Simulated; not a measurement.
# Atomic calculation for Mc

System: atomic moscovium (Mc) in the configuration [Rn] 5f14 6d10 7s2 7p3 (high spin).
Method: non-relativistic Kohn-Sham, PBE, spin-polarised, spherical densities, point nucleus (the in-house radial solver).

## Summary

| quantity | value |
| --- | --- |
| outcome | converged |
| total energy | −43589.5250 hartree |
| kinetic energy | 43582.6390 hartree |
| electron–nucleus energy | −103223.9955 hartree |
| Hartree energy | 16677.6724 hartree |
| exchange–correlation energy | −625.840865 hartree |
| radius at density 0.001 e/bohr³ | 5.08 bohr |
| SCF iterations | 14 |
| hardware | 1 CPU thread, shared host |

## Remarks

Relativity is left out, which matters for an atom this heavy.

## Input
```
Z 115
configuration [Rn] 5f14 6d10 7s2 7p3
relativity non-relativistic
functional pbe,pbe
spin polarised
nucleus point
```

Energies in input and log are in hartree, lengths in bohr.

## Output
```
1s      1   1.0000       -5867.72019070
2s      1   1.0000       -1065.45554725
2p      1   3.0000       -1038.28084227
3s      1   1.0000        -290.05347844
3p      1   3.0000        -276.09551058
3d      1   5.0000        -249.99162579
4s      1   1.0000         -83.42960730
4p      1   3.0000         -76.49169617
4d      1   5.0000         -63.43270444
4f      1   7.0000         -44.99916953
5s      1   1.0000         -21.26194889
5p      1   3.0000         -18.17305847
5d      1   5.0000         -12.52944435
5f      1   7.0000          -5.20834364
6s      1   1.0000          -3.85435631
6p      1   3.0000          -2.77721379
6d      1   5.0000          -1.03592281
7s      1   1.0000          -0.39289166
7p      1   3.0000          -0.18706120
1s      2   1.0000       -5867.71941096
2s      2   1.0000       -1065.45532788
2p      2   3.0000       -1038.28031342
3s      2   1.0000        -290.05314231
3p      2   3.0000        -276.09505057
3d      2   5.0000        -249.99120931
4s      2   1.0000         -83.42901068
4p      2   3.0000         -76.49104978
4d      2   5.0000         -63.43207942
4f      2   7.0000         -44.99859923
5s      2   1.0000         -21.26082572
5p      2   3.0000         -18.17186777
5d      2   5.0000         -12.52808879
5f      2   7.0000          -5.20656121
6s      2   1.0000          -3.85098454
6p      2   3.0000          -2.77352836
6d      2   5.0000          -1.02715995
7s      2   1.0000          -0.33741507
7p      2   0.0000          -0.12837564
Etot -43589.52496504851
Ekin 43582.63898373095
Encl -103223.99546999874
Eh 16677.67238606703
Exc -625.8408648477483
err 3.7714799660226955e-09
it 14
```

## Orbitals

```tsv
orbital	occupation	energy (eV)	⟨r⟩ (bohr)	outer maximum (bohr)
1s up	1	−159668.8	0.01313	0.00872
1s down	1	−159668.8	0.01313	0.00872
2s up	1	−28992.5	0.05451	0.0469
2s down	1	−28992.5	0.05451	0.0469
2p up	3	−28253.1	0.04585	0.0362
2p down	3	−28253.0	0.04585	0.0362
3s up	1	−7892.8	0.1335	0.125
3s down	1	−7892.7	0.1335	0.125
3p up	3	−7512.9	0.1259	0.117
3p down	3	−7512.9	0.1259	0.117
3d up	5	−6802.6	0.1082	0.0902
3d down	5	−6802.6	0.1082	0.0902
4s up	1	−2270.2	0.2743	0.265
4s down	1	−2270.2	0.2743	0.265
4p up	3	−2081.4	0.2709	0.261
4p down	3	−2081.4	0.2709	0.261
4d up	5	−1726.1	0.2616	0.246
4d down	5	−1726.1	0.2616	0.246
4f up	7	−1224.5	0.2398	0.201
4f down	7	−1224.5	0.2398	0.201
5s up	1	−578.567	0.5316	0.516
5s down	1	−578.537	0.5316	0.516
5p up	3	−494.514	0.5426	0.522
5p down	3	−494.482	0.5426	0.522
5d up	5	−340.944	0.5680	0.536
5d down	5	−340.907	0.5680	0.536
5f up	7	−141.726	0.6307	0.561
5f down	7	−141.678	0.6306	0.561
6s up	1	−104.882	1.087	1.02
6s down	1	−104.791	1.086	1.02
6p up	3	−75.572	1.165	1.08
6p down	3	−75.472	1.164	1.08
6d up	5	−28.189	1.425	1.24
6d down	5	−27.950	1.415	1.24
7s up	1	−10.691	2.737	2.39
7s down	1	−9.182	2.714	2.35
7p up	3	−5.090	3.343	2.82
7p down	0	−3.493	3.413	2.80
```

## Slater integrals of the outer shells (hartree)

```csv
integral,value
"F0(7p,7p)",0.2705
"F2(7p,7p)",0.1474
"F0(7p,7s)",0.2949
"G1(7p,7s)",0.1948
"F0(7p,6d)",0.3358
"F2(7p,6d)",0.0987
"G1(7p,6d)",0.0298
"G3(7p,6d)",0.0267
```

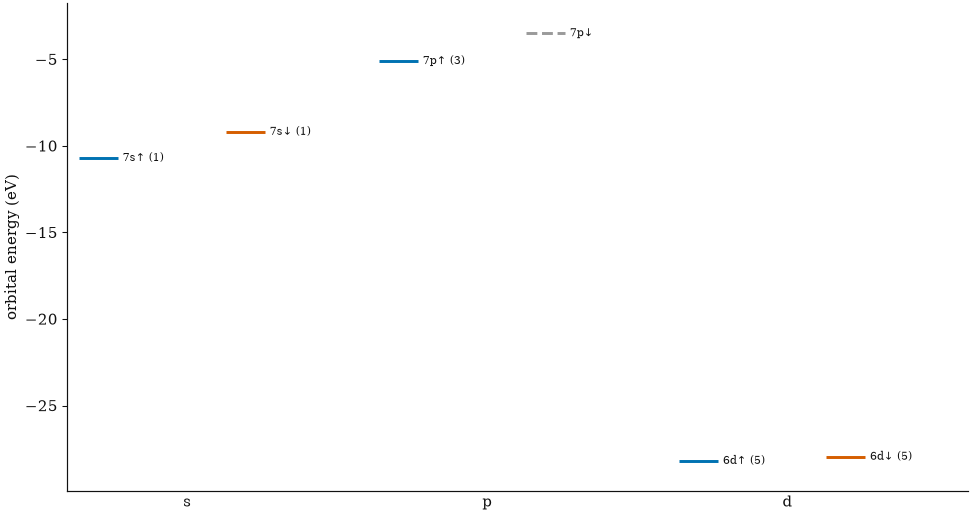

*The outer levels are drawn by angular momentum (occupations in brackets, up spins at the left of each column and down spins at the right, empty levels dashed).*

The highest occupied level is 7p up at −5.09 eV. From the top down the occupied levels run 7p up (−5.09 eV), 7s down (−9.18 eV), 7s up (−10.7 eV), 6d down (−28.0 eV), 6d up (−28.2 eV). The lowest empty level drawn is 7p down at −3.49 eV. The largest exchange splitting (down less up) among the shells drawn in both spins is that of 7p, 1.60 eV.

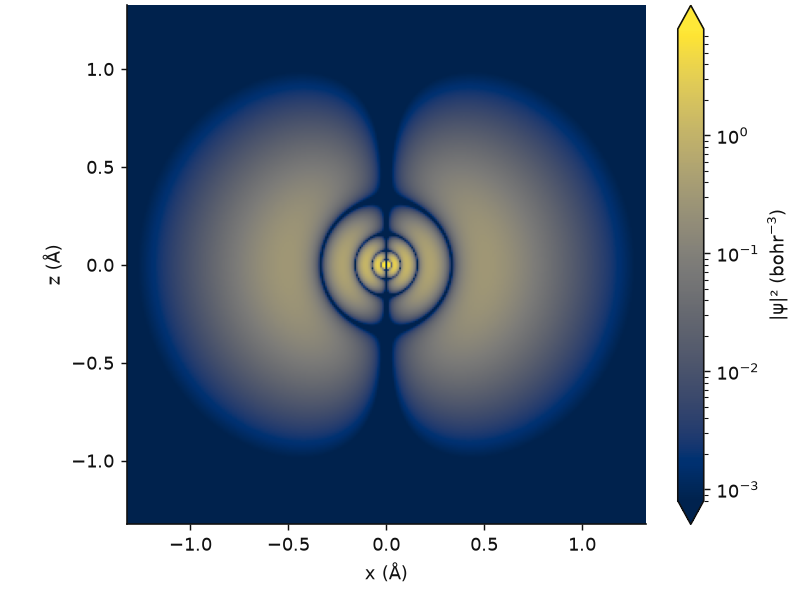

*The 6p(x) orbital of up spin. The radial function comes from the spherical calculation and is multiplied by a real spherical harmonic; the overall sign is chosen so that the largest lobe of P(r) is positive. In the xz plane through the nucleus, the colour gives |ψ|² on a logarithmic scale. (1 bohr = 0.529 Å.)*

It has the nodal plane yz and 4 radial nodes, at r = 0.0514, 0.138, 0.301 and 0.634 bohr. The outermost maximum of P² lies at 1.08 bohr, ⟨r⟩ = 1.16 bohr, 90 % of the charge lies within 1.65 bohr, and the eigenvalue is −75.6 eV, with 3 electrons in the shell for this spin.

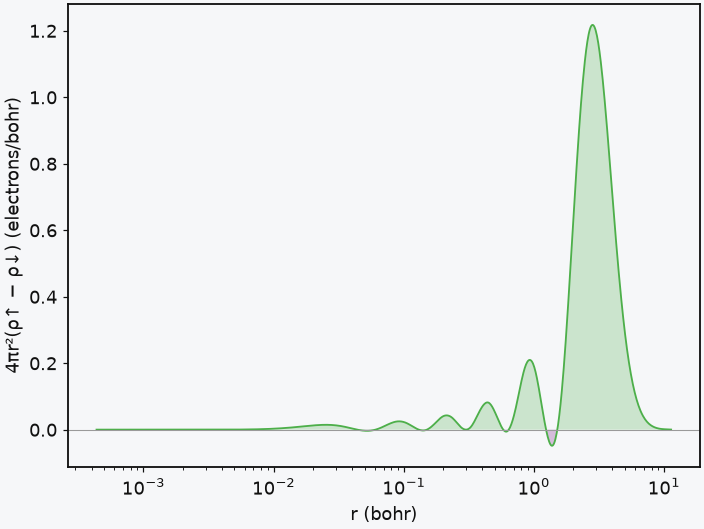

*The radial spin density.*

The curve integrates to 3 unpaired electrons, held by 7p (+3). Its largest value, 1.22 electrons/bohr, lies near r = 2.8 bohr. Regions of the opposite sign hold 0.0090 electrons in all, from the polarisation of filled shells. At the nucleus the spin density is −1.96 bohr⁻³.

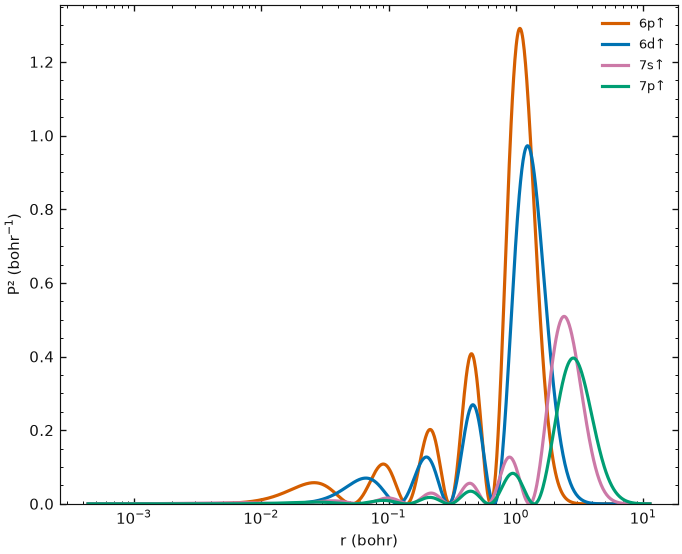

*The radial probability densities P² of 6p up, 6d up, 7s up and 7p up.*

6p up: outer maximum at 1.08 bohr, ⟨r⟩ = 1.16 bohr, 4 nodes, eigenvalue −75.6 eV; 6d up: outer maximum at 1.24 bohr, ⟨r⟩ = 1.42 bohr, 3 nodes, eigenvalue −28.2 eV; 7s up: outer maximum at 2.39 bohr, ⟨r⟩ = 2.74 bohr, 6 nodes, eigenvalue −10.7 eV; 7p up: outer maximum at 2.82 bohr, ⟨r⟩ = 3.34 bohr, 5 nodes, eigenvalue −5.09 eV.

Timing: the run behind this needed 0.41 s of wall time on one thread (processor not recorded).
